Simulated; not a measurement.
# TiReS3: one candidate of a structure search, part 2 of 2

The task: take a trial cell of TiReS3 to zero force and stress.

DFT PBE, scalar-relativistic, plane waves, PAW. Earlier steps stand in the parts before.

## 4. Full relaxation

The end of the coarse run is made exact in the group found at a tolerance of 0.06 Å and reduced to its primitive cell.

Contents of input.yaml:

```yaml
crystal:
  lattice:
    - [4.6352863213, 0.0, 0.0]
    - [0.0, 4.6352863213, 0.0]
    - [0.0, 0.0, 4.7665905642]
  atoms:
    - { symbol: Ti, position: [0.5, 0.5, 0.5], spin: 0.17 }
    - { symbol: Re, position: [0.0, 0.0, 0.0], spin: 4.52 }
    - { symbol: S, position: [0.0, 0.5, 0.5] }
    - { symbol: S, position: [0.5, 0.5, 0.0] }
    - { symbol: S, position: [0.5, 0.0, 0.5] }
basis:
  ecutwfc: 420
kpoints:
  mp_grid: { grid: [8, 8, 8] }
hamiltonian:
  xc: pbe
scf:
  occupations: { method: gaussian, width: 0.1 }
output:
  forces: true
  stress: true
  eigenvalues: true
  populations: true
  write_density: true
  write_potential: true
  elf: true
  volumetric_format: npy
magnetization:
  spin_polarized: true
relax:
  adjacent_minimum: "off"
  f_tol: 0.01
  max_steps: 80
  cell: { stress_tol: 0.05 }
```

Launch:

```sh
> dft run input.yaml --threads 1 --pin off --max-ram 2560MiB --backend cpu --events-out ev --progress --plain --runs-dir out
```

The log of the run:

```text
Warning: RAYON_NUM_THREADS=1 ignored (pool sized by the plan → 1); use --threads N
Engine: dft, aarch64-unknown-linux-gnu
Pseudopotentials: kind: paw
Pseudopotential: Ti, paw, valence charge 12, recommended cutoff 420 eV (normal), Ti.paw
Pseudopotential: Re, paw, valence charge 15, recommended cutoff 420 eV (normal), Re.paw
Pseudopotential: S, paw, valence charge 6, recommended cutoff 420 eV (normal), S.paw
Functional definition: PBE
  parameter kappa = 0.804
  parameter beta = 0.06672455060314922
  exchange = pbe_x(kappa = kappa, mu = beta*pi^2/3)
  correlation = pbe_c(beta = beta)
Crystal: 5 atoms, lattice volume = 102.414 Å³
Basis set: ecut = 420 eV, 1983 PW (Γ), exchange–correlation on 64×64×64 points (8 copies of the dense FFT grid, shifted against one another)
Bands: 30, of which v1, the nominal top of the filled ones, is band 23 counted from 1 (22 counted from 0)
Symmetry: 16 space group operations
Space group: P4/mmm (ITA 123), of the structure as read, at distance tolerance 4.7e-5 Å
Magnetic group: BNS 123.339 (UNI 999), of the structure as read, at distance tolerance 4.7e-5 Å
k-points: 75 of 512
Non-local potential: Ti, projectors of the file, l = 0: 3, l = 1: 2, l = 2: 3, l = 3: 1
Non-local potential: Re, projectors of the file, l = 0: 3, l = 1: 2, l = 2: 2, l = 3: 1
Non-local potential: S, projectors of the file, l = 0: 2, l = 1: 2, l = 2: 2
PAW form: soft (Blöchl's): semilocal exchange-correlation on the pseudo side does not see the compensation charge
PAW one-centre angular grid: Ti, 590 points (default); XC on 64 Gauss nodes
PAW one-centre angular grid: Re, 590 points (default); XC on 64 Gauss nodes
PAW one-centre angular grid: S, 110 points (default); XC on 64 Gauss nodes
Initial density: superposition of atomic densities (chi_scale 0.1, normalization cell, long waves kept (reshape's long-wave potential 0.01 eV rms))
Starting moments: Σ|m| = 4.69 μB on 2 of 5 sites
Initial wavefunctions: pseudopotential atomic-orbital guess
Functional: x = pbe(κ = 0.804, μ = 0.2195149727645171), c = pbe(β = 0.06672455060314922)
SCF iter   1: F=—  HF=-16073.125352 eV  |F-HF|=—  |Δ(HF+E_count)|=         —  Δρ=3.49e-2 (↑3.49e-2 ↓2.68e-2)  dr2=1.31e1  dr2_m=6.01e-2  M=4.361 μB ∫|m|=4.562 μB  β_m=0.30  ethr=3.10e-3  ⟨swp⟩=5.5  Hψ=17501  notcnv=0
Mixer restart at iter 1: flushing history
preconditioner: auto → Kerker (q_TF=auto, 2.379 Å⁻¹)  [metal: Δε(μ)=0.004 eV  Ē_g=7.122 eV  σ=0.100 eV  W_gap=0.02  n_scr=26 (ndim 8)  ℏωp=19.8 eV  f_vac=0.000  D(μ)=5.40/eV (n_scr^D=56)]
spin=Collinear: Kerker preconditioning applied to the charge; magnetization (m = ρ↑ − ρ↓) channel mixes plain (no charge-response kernel on spin).
SCF iter   2: F=—  HF=-16072.243115 eV  |F-HF|=—  |Δ(HF+E_count)|=   8.82e-1  Δρ=2.26e-2 (↑2.26e-2 ↓2.11e-2)  dr2=7.42e0  dr2_m=1.08e-2  M=4.438 μB ∫|m|=4.707 μB  β_m=0.65  ethr=3.10e-3  ⟨swp⟩=2.1  Hψ=6915  notcnv=0  defer=208
SCF iter   3: F=—  HF=-16070.659632 eV  |F-HF|=—  |Δ(HF+E_count)|=    1.58e0  Δρ=1.11e-2 (↑1.11e-2 ↓7.42e-3)  dr2=3.20e-1  dr2_m=1.55e-2  M=4.787 μB ∫|m|=5.093 μB  β_m=0.81  ethr=3.10e-3  ⟨swp⟩=3.3  Hψ=9682  notcnv=0  defer=206
SCF iter   4: F=—  HF=-16071.024273 eV  |F-HF|=—  |Δ(HF+E_count)|=   3.65e-1  Δρ=3.59e-3 (↑3.59e-3 ↓2.67e-3)  dr2=3.10e-2  dr2_m=2.59e-3  M=4.901 μB ∫|m|=5.139 μB  β_m=0.86  ethr=7.12e-4  ⟨swp⟩=2.9  Hψ=10235  notcnv=0  defer=134
SCF iter   5: F=—  HF=-16071.053246 eV  |F-HF|=—  |Δ(HF+E_count)|=         —  Δρ=1.74e-3 (↑1.74e-3 ↓1.25e-3)  dr2=8.90e-3  dr2_m=4.13e-4  M=4.937 μB ∫|m|=5.180 μB  β_m=0.86  ethr=6.89e-5  ⟨swp⟩=2.1  Hψ=8026  notcnv=0  defer=133
Mixer restart at iter 5: flushing history
SCF iter   6: F=—  HF=-16071.053714 eV  |F-HF|=—  |Δ(HF+E_count)|=   4.68e-4  Δρ=8.97e-4 (↑8.97e-4 ↓7.03e-4)  dr2=2.72e-3  dr2_m=4.64e-5  M=4.937 μB ∫|m|=5.196 μB  β_m=0.82  ethr=1.98e-5  ⟨swp⟩=2.0  Hψ=8691  notcnv=0  defer=133
SCF iter   7: F=—  HF=-16071.054624 eV  |F-HF|=—  |Δ(HF+E_count)|=   9.10e-4  Δρ=3.28e-4 (↑2.79e-4 ↓3.28e-4)  dr2=6.25e-4  dr2_m=9.92e-6  M=4.937 μB ∫|m|=5.201 μB  β_m=0.91  ethr=6.05e-6  ⟨swp⟩=2.0  Hψ=8576  notcnv=0  defer=133
SCF iter   8: F=—  HF=-16071.054835 eV  |F-HF|=—  |Δ(HF+E_count)|=   2.11e-4  Δρ=1.11e-4 (↑1.10e-4 ↓1.11e-4)  dr2=9.97e-5  dr2_m=1.44e-6  M=4.938 μB ∫|m|=5.208 μB  β_m=0.95  ethr=1.39e-6  ⟨swp⟩=2.3  Hψ=6580  notcnv=0  defer=133
SCF iter   9: F=—  HF=-16071.055258 eV  |F-HF|=—  |Δ(HF+E_count)|=   4.23e-4  Δρ=1.05e-4 (↑1.05e-4 ↓4.70e-5)  dr2=3.55e-5  dr2_m=9.32e-7  M=4.938 μB ∫|m|=5.210 μB  β_m=0.98  ethr=2.21e-7  ⟨swp⟩=2.0  Hψ=6564  notcnv=0  defer=133
SCF iter  10: F=—  HF=-16071.055263 eV  |F-HF|=—  |Δ(HF+E_count)|=   5.42e-6  Δρ=3.82e-5 (↑3.82e-5 ↓1.71e-5)  dr2=4.87e-6  dr2_m=1.46e-7  M=4.938 μB ∫|m|=5.210 μB  β_m=0.99  ethr=7.89e-8  ⟨swp⟩=2.1  Hψ=5957  notcnv=0  defer=133
SCF iter  11: F=—  HF=-16071.055263 eV  |F-HF|=—  |Δ(HF+E_count)|=   1.59e-7  Δρ=8.73e-6 (↑8.73e-6 ↓6.65e-6)  dr2=3.55e-7  dr2_m=4.21e-9  M=4.938 μB ∫|m|=5.210 μB  β_m=0.99  ethr=1.08e-8  ⟨swp⟩=2.0  Hψ=6962  notcnv=0  defer=133
SCF iter  12: F=—  HF=-16071.055264 eV  |F-HF|=—  |Δ(HF+E_count)|=   1.41e-7  Δρ=2.28e-6 (↑1.76e-6 ↓2.28e-6)  dr2=1.86e-8  dr2_m=6.95e-10  M=4.938 μB ∫|m|=5.210 μB  β_m=1.00  ethr=7.88e-10  ⟨swp⟩=2.1  Hψ=6222  notcnv=0  defer=133
SCF iter  13: F=-16071.055264 eV  HF=-16071.055264 eV  |F-HF|=4.37e-11  |Δ(HF+E_count)|=   1.27e-8  Δρ=3.92e-7 (↑3.92e-7 ↓2.69e-7)  dr2=4.78e-10  dr2_m=2.40e-11  M=4.938 μB ∫|m|=5.209 μB  ethr=4.14e-11  ⟨swp⟩=8.3  Hψ=24657  notcnv=0
SCF 1 converged in 13 iterations: F = -16071.055264 eV  dr2 = 4.78e-10
relax step   1: F+E_penalty+E_count = -16071.05526364 eV  Δ(F+E_penalty+E_count) = +0.000e0 eV  max|allowed force component| = 2.422e-29 eV/Å  Δτ_max = 0.0000 Å  P = +0.516 GPa  Ω = 102.414 Å³  (13 SCF iters, dr2 threshold 1.00e-7 eV, accepted)
[... 19 lines left out ...]
relax step   2: F+E_penalty+E_count = -16071.05681469 eV  Δ(F+E_penalty+E_count) = -1.551e-3 eV  max|allowed force component| = 4.039e-29 eV/Å  Δτ_max = 0.0000 Å  P = +0.084 GPa  Ω = 102.963 Å³  energy of the carried Pulay correction = -8.545e-5 eV  (9 SCF iters, dr2 threshold 5.00e-7 eV, accepted)
[... 14 lines left out ...]
relax step   3: F+E_penalty+E_count = -16071.05779408 eV  Δ(F+E_penalty+E_count) = -9.794e-4 eV  max|allowed force component| = 9.971e-29 eV/Å  Δτ_max = 0.0000 Å  P = -0.121 GPa  Ω = 103.207 Å³  energy of the carried Pulay correction = -1.226e-4 eV  (9 SCF iters, dr2 threshold 1.91e-7 eV, accepted)
[... 14 lines left out ...]
relax step   4: F+E_penalty+E_count = -16071.05948351 eV  Δ(F+E_penalty+E_count) = -1.689e-3 eV  max|allowed force component| = 3.913e-29 eV/Å  Δτ_max = 0.0000 Å  P = -0.254 GPa  Ω = 103.335 Å³  energy of the carried Pulay correction = -1.398e-4 eV  (8 SCF iters, dr2 threshold 4.31e-7 eV, accepted)
[... 14 lines left out ...]
relax step   5: F+E_penalty+E_count = -16071.06009407 eV  Δ(F+E_penalty+E_count) = -6.106e-4 eV  max|allowed force component| = 6.058e-29 eV/Å  Δτ_max = 0.0000 Å  P = +0.003 GPa  Ω = 102.984 Å³  energy of the carried Pulay correction = -8.360e-5 eV  (8 SCF iters, dr2 threshold 3.49e-7 eV, accepted)
[... 12 lines left out ...]
relax step   6: F+E_penalty+E_count = -16071.06018680 eV  Δ(F+E_penalty+E_count) = -9.273e-5 eV  max|allowed force component| = 1.956e-29 eV/Å  Δτ_max = 0.0000 Å  P = +0.002 GPa  Ω = 102.984 Å³  stress off target by 7.97e-3 GPa  SCF on the basis re-selected at this cell (its energy is not comparable with the rows above)  (7 SCF iters)
basis re-selected at this cell: Δ(F+E_penalty+E_count) = -9.273e-5 eV, ΔP = -0.001 GPa vs the last step (what re-selecting the basis moved, of the pressure what is left beyond the Pulay correction that the steps carried, after the strain that the cell walked since its last selection, with what the two solves' SCF thresholds leave and, on support functions, any second-order correction that the steps lacked; it is no measure of the basis error at this ecutwfc). This SCF's stress stands 7.97e-3 GPa from its target on what of the cell is left free (relax.cell.stress_tol is 5.00e-2 GPa) and its largest allowed force component is 1.96e-29 eV/Å (relax.f_tol is 1.00e-2 eV/Å): within both
SCF converged after 7 iterations
Magnetization: 4.9355 μB (24.9677 up, 20.0323 down)
Absolute magnetization: 5.2476 μB (∫|ρ↑−ρ↓|, with the PAW one-centre terms)
Spin contamination: 0.2466 ħ² per cell (⟨S²⟩ above its minimum at these occupations)
Per-site moments (μB) at R_I (Å): [(0.2390942064326178, 0.9665809463755001), (4.214111710324554, 1.3671373605451207), (-0.033564844679751786, 0.9668432327436138), (-0.033399432500940206, 0.9665809463755001), (-0.033564844679751814, 0.9668432327436138)]
Free energy (F): -16071.060187 eV
Harris-Foulkes:  -16071.060187 eV  (|F-HF|=1.82e-12)
Internal energy: -16071.045810 eV  (E = F + TS)
E sigma→0 (E₀):  -16071.052999 eV
Entropy (-TS):   -0.014376 eV (-2.875 meV/atom)
Fermi energy:    8.932333 eV
--- Per-component energies (eV) ---
  E_band       = -468.031086
  E_kinetic    = 1125.032402
  E_local      = -2842.444248  (includes V_loc(G=0)·N_el)
  E_nonlocal   = 149.193237
  E_hartree    = 1055.362396
  E_xc         = -786.879668
  E_vxc        = -681.016296  (∫ρ·V_xc dr)
  E_paw        = -11508.915387  (= ΣΔE_a)
  E_vpaw       = -329.521040  (= ΣTr[D̂ρ^β])
  E_aug_tail   = 0.000052  (compensation charges beyond the density's cutoff)
  E_ewald      = -3262.394595
  E_smearing   = -0.014376  (= −TS)
  E_closure    = -0.000000  (closes the sum)
  Σ components = -16071.060187   (vs F -16071.060187, Δ=0.00e0)
--- Forces (eV/Å), atoms counted from 1 ---
  atom   1  Ti    -0.00000000    -0.00000000     0.00000000
  atom   2  Re     0.00000000     0.00000000     0.00000000
  atom   3  S     -0.00000000    -0.00000000     0.00000000
  atom   4  S      0.00000000     0.00000000     0.00000000
  atom   5  S     -0.00000000     0.00000000     0.00000000
  max |Σ_I F_I| component: 4.10e-29 eV/Å
--- Stress (GPa, compression-positive) ---
       -0.000407       0.000000       0.000000
        0.000000      -0.000407       0.000000
        0.000000       0.000000       0.007968
  P = ⅓ Tr σ = 0.0024 GPa (0.024 kbar)
--- Band table (eV; the first three rows and the last of 150) ---
  k-point 0 ↑: bands = ["-72.2693", "-48.6794", "-34.4066", "-34.4065", "-34.4065", "-24.9655", "-24.9655", "-24.9654", "-4.8890", "-3.0683", "-3.0682", "4.5572", "4.5572", "4.5587", "6.6394", "6.6403", "6.6936", "6.6938", "6.6938", "7.2157", "7.5094", "7.5094", "7.5096", "8.2815", "8.2815", "8.2819", "8.8863", "8.8863", "8.8869", "10.3862"]
[... 3 lines left out ...]
--- Relaxed structure (5 steps of the walk, 5 accepted, 1 SCFs on fresh bases) ---
  F+E_penalty+E_count = -16071.06018680 eV   max|allowed force component| = 1.956e-29 eV/Å   (the final SCF, on the basis selected at the relaxed cell)
  cell:  # Å, volume = 102.9837 Å³
    - [4.687724764817522, -1.9080806376686671e-34, 0.0]
    - [-1.9080806376686671e-34, 4.687724764817522, 0.0]
    - [0.0, 0.0, 4.686453073335759]
  atoms:
    - { symbol: Ti, position: [0.49999999999999994, 0.49999999999999994, 0.49999999999999994] }
    - { symbol: Re, position: [-3.960169558046335e-35, 4.187392401540797e-36, 0.0] }
    - { symbol: S, position: [6.492081242698915e-36, 0.49999999999999994, 0.49999999999999994] }
    - { symbol: S, position: [0.49999999999999994, 0.49999999999999994, 0.0] }
    - { symbol: S, position: [0.49999999999999994, -3.9277091518328386e-36, 0.49999999999999994] }
--- Löwdin populations: 5 sites ---
  site symbol       q [e]    m [muB]
     0     Ti     11.3891     0.3461
     1     Re     14.1269     4.7350
     2      S      6.4164    -0.0689
     3      S      6.4160    -0.0687
     4      S      6.4164    -0.0689
  spilling = 0.005227 (of n_electrons = 45.000000)
```

Run time: 2.7 min. Hardware: 1 thread of Arm Neoverse V2, shared host; peak memory 0.63 GiB.

Relaxation path:

```
step  energy from step 1 (eV/cell)  largest force component (eV/Å)  pressure (GPa)  volume (Å³)
   1                        0.0000                          0.0000            0.52       102.41
   2                       -0.0016                          0.0000            0.08       102.96
   3                       -0.0025                          0.0000           -0.12       103.21
   4                       -0.0042                          0.0000           -0.25       103.34
   5                       -0.0048                          0.0000            0.00       102.98
   6                       -0.0049                          0.0000            0.00       102.98
```

Step 1 is the start. Step 6 repeats the geometry before it on a plane-wave basis chosen anew for that cell, so its energy need not be comparable with the rows above.

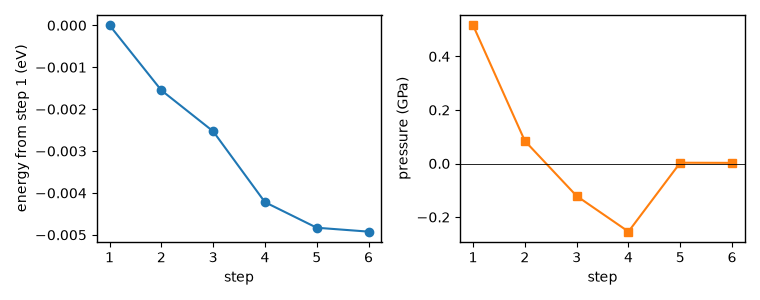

Energy and pressure along the relaxation.

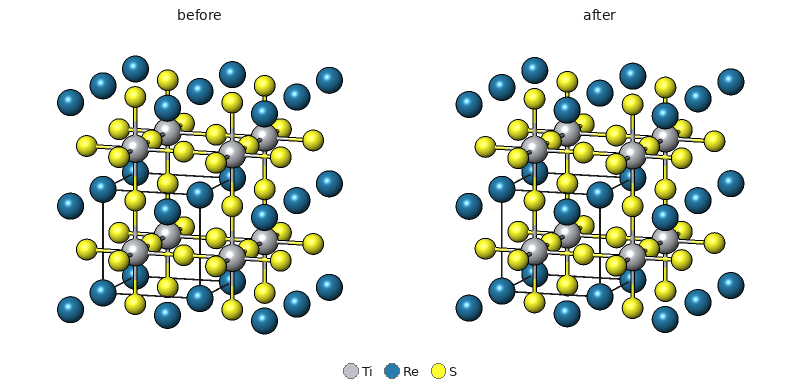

Before and after, at one scale.

|  | before | after | change |
| --- | --- | --- | --- |
| a (Å) | 4.635 | 4.688 | +1.1 % |
| b (Å) | 4.635 | 4.688 | +1.1 % |
| c (Å) | 4.767 | 4.686 | -1.7 % |
| volume (Å³/atom) | 20.48 | 20.60 | +0.6 % |
| shortest distance (Å) | 2.318 | 2.343 | +1.1 % |
| space group (0.01 Å) | P4/mmm | Pm-3m | changed |

Forces and stress were held to the start's 16 operations: a distortion of lower symmetry was not tested.

Per atom:

| atom | moment in the atom's sphere (μB) | Löwdin electrons |
| --- | --- | --- |
| Ti1 | 0.24 | 11.39 |
| Re2 | 4.21 | 14.13 |
| S3 | -0.03 | 6.42 |
| S4 | -0.03 | 6.42 |
| S5 | -0.03 | 6.42 |

The Löwdin counts miss 0.24 of the 45 electrons, which the atomic orbitals do not span, so they are no charges.

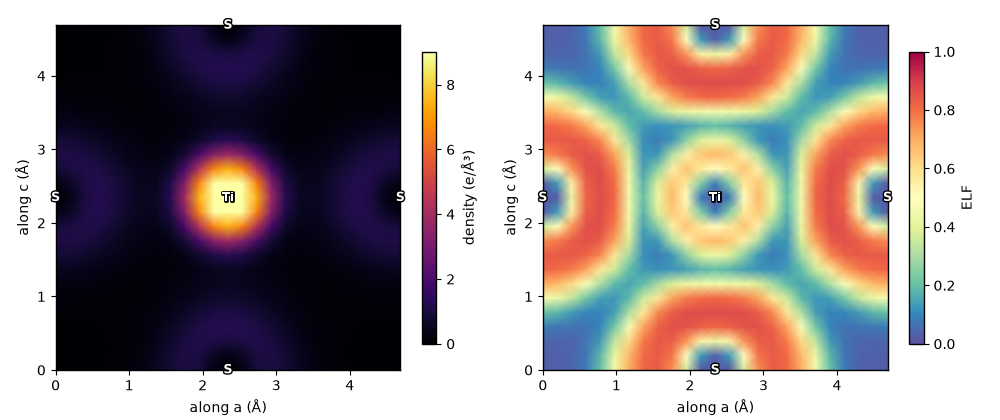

Density (left) and ELF (right) in a lattice plane of the grid's cell (edges 4.69 and 4.69 Å, at 0.500 of the third edge), which holds Ti and S. Only atoms in the plane are labelled; the density scale stops at 9.02 e/Å³. Both are smooth fields of the valence electrons: close to the nuclei they are not physical.

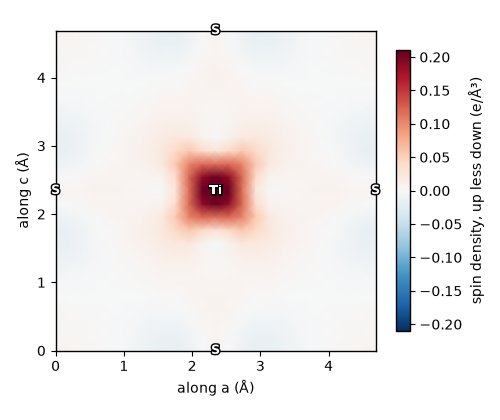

Spin density in a lattice plane of the grid's cell (edges 4.69 and 4.69 Å, at 0.500 of the third edge), which holds Ti and S.

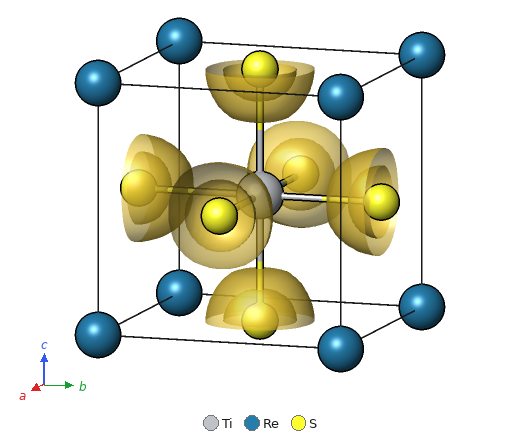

Surface of ELF = 0.81, drawn in one cell.

Maxima of ELF outside the ion cores: 0.87 in the shell around S, 0.8 Å from S.

## 5. Results

What follows sums up all 2 parts. Changes of volume or cell count from the first structure of part 1.

| quantity | value |
| --- | --- |
| symmetry at the end (tolerance 0.05 Å) | space group Pm-3m (No. 221) |
| conventional cell | a = 4.687 Å, b = 4.687 Å, c = 4.687 Å, α = 90.00°, β = 90.00°, γ = 90.00° |
| volume | 20.60 Å³/atom |
| energy over the elements | +0.57 eV/atom |
| gap on the mesh | none (metal) |
| total moment | 4.94 μB/cell |

What this shows: The symmetry goes from space group Pmmm (No. 47) to space group Pm-3m (No. 221) (read at 0.05 Å; 0.001 Å gives P4/mmm (No. 123)), and the volume per atom grows by 12.1 % from the first guess. The formation energy is positive, so the separate elements lie lower. No finished test with a distortion of lower symmetry is shown, so the end may be a saddle point. The runs treat Re without spin-orbit coupling. Other magnetic orders were not searched.
